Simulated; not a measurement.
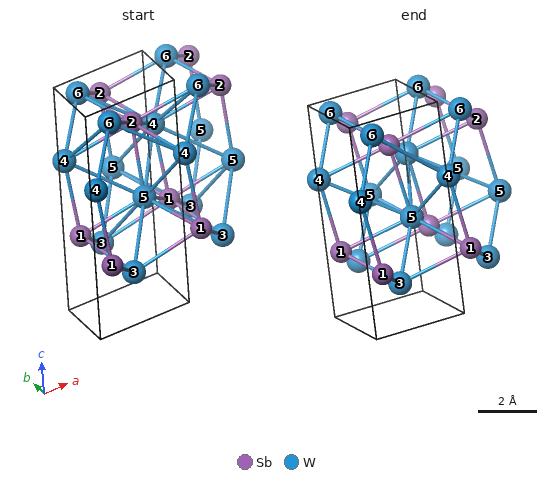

The structure of solid SbW2 (a generated structure, set up in P1) (coarse preliminary run) before (left) and after (right) a relaxation, at one scale.

The picture is a ball-and-stick view of the cell of the calculation, repeated 2 × 2 × 1 with one cell outlined, seen slightly off an axis.

Computed with an electronic-structure code, DFT PBE, scalar-relativistic, plane waves, PAW. Settings: plane-wave cutoff 420 eV; k-point mesh 6 × 6 × 6; occupations gaussian; smearing width 0.2 eV; no spin polarisation; cell and atoms relaxed; force threshold 0.025 eV/Å; at most 60 steps.

Describe what moved and what it gained.

Answer. The run was cut off at its time limit before the relaxation converged, so the last structure is only a point on the way. The largest moves relative to the cell, 0.28 Å, are those of W4 and W5. W5 goes along [1 −3 0]. Largest moves by element: W 0.28 Å, Sb 0.08 Å. The drawn cell changes as follows: a 4.315 → 4.027 Å (−6.7 %), b 4.357 → 4.385 Å (+0.6 %), c 7.784 → 7.449 Å (−4.3 %), α 74.4° → 79.6°, β 74.8° → 84.0°, γ 61.5° → 69.5°; the volume changes by −1.0 %. Some distances before and after: W4–W6 3.164 → 3.814 Å, W3–W5 3.208 → 3.795 Å, W3–W5 (another image) 3.170 → 2.605 Å, W4–W6 (another image) 2.947 → 2.609 Å. The space group stays P1 (No. 1). After 3 geometry steps the energy has fallen by 275 meV per atom. Largest force component: 1.6 eV/Å at the start, 0.42 eV/Å at the end. The pressure goes from 2.49 to 2.86 GPa.

Run time: the PBE cell relaxation behind this (6 atoms in its input) was stopped at its time limit after 5.3 min of wall time on one thread of Arm Neoverse V2, with a peak memory of 0.72 GiB. Command: `dft run input.yaml --threads 1 --pin off --max-ram 2048MiB --backend cpu --events-out ev --progress --plain --runs-dir out`. The host was shared with other jobs. The program was a development build.
